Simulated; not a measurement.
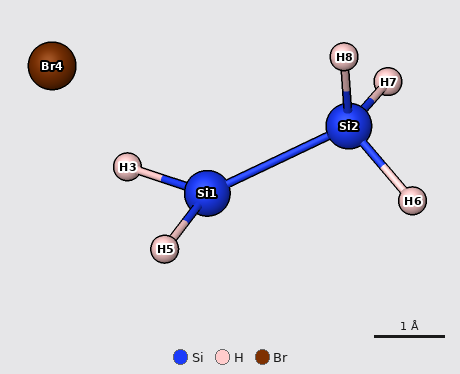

Si₂H₅Br, before the constrained relaxation. The picture is a ball-and-stick view, seen at a tilt.

The reaction that was planned forms Si1–H3, Si1–Br4 and breaks H3–Br4 (atoms numbered from 1 in input order).

The calculation used an electronic-structure code, RKS PBE0-D4/def2-SVP.

The input:
```yaml
crystal:
  periodic: [false, false, false]
  atoms:
    - {symbol: Si, position_ang: [-0.971700, 0.170900, -0.347100]}
    - {symbol: Si, position_ang: [0.913400, -0.982300, 0.310100]}
    - {symbol: H, position_ang: [-1.224100, 1.297300, -1.392800]}
    - {symbol: Br, position_ang: [-0.642000, 3.027600, -0.567000]}
    - {symbol: H, position_ang: [-2.031200, 0.291200, 0.663700]}
    - {symbol: H, position_ang: [0.488000, -2.313500, 0.766900]}
    - {symbol: H, position_ang: [1.814100, -1.153500, -0.830200]}
    - {symbol: H, position_ang: [1.653600, -0.337800, 1.396200]}
basis:
  gaussian: {orbitals: def2-SVP}
hamiltonian: {xc: pbe0, dispersion: d4}
relax: {f_tol: 0.08, max_steps: 120, escape_saddle: false, constraints: [{distance: [0, 2]}, {distance: [0, 3]}, {distance: [2, 3]}]}
```

Q: What does the optimiser find from here?

A: The largest move after the best rigid fit is that of Br4, 0.60 Å. Largest moves by element: Br 0.60 Å, H 0.32 Å, Si 0.25 Å. Near-neighbour distances that change, for instance: Si1–Si2 2.306 → 2.343 Å, Si2–H7 1.463 → 1.492 Å, Si1–H5 1.469 → 1.498 Å. Among the angles between lasting bonds that change: Si2–Si1–H3 133.3° → 117.2°, H3–Si1–H5 106.6° → 117.3°, Si1–Si2–H8 113.9° → 108.7°. The optimiser took 6 steps. The run took about 29 core-seconds on a shared host.

The structure at the end:

```xyz
8

Si   -1.1930    0.0793   -0.2913
Si    0.8568   -0.9025    0.2771
H    -1.1682    1.2052   -1.3672
Br   -0.1174    2.7358   -0.6137
H    -2.1904    0.2116    0.8183
H     0.6199   -2.3264    0.6701
H     1.7488   -0.8502   -0.9176
H     1.4436   -0.1528    1.4240
```

After the run, drawn alike:

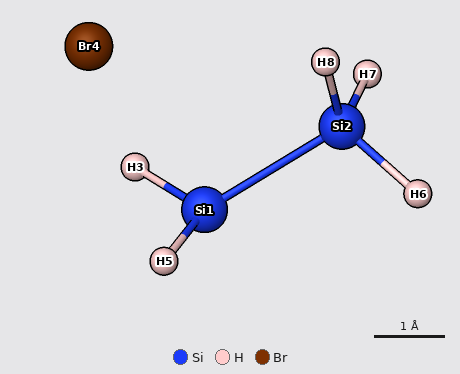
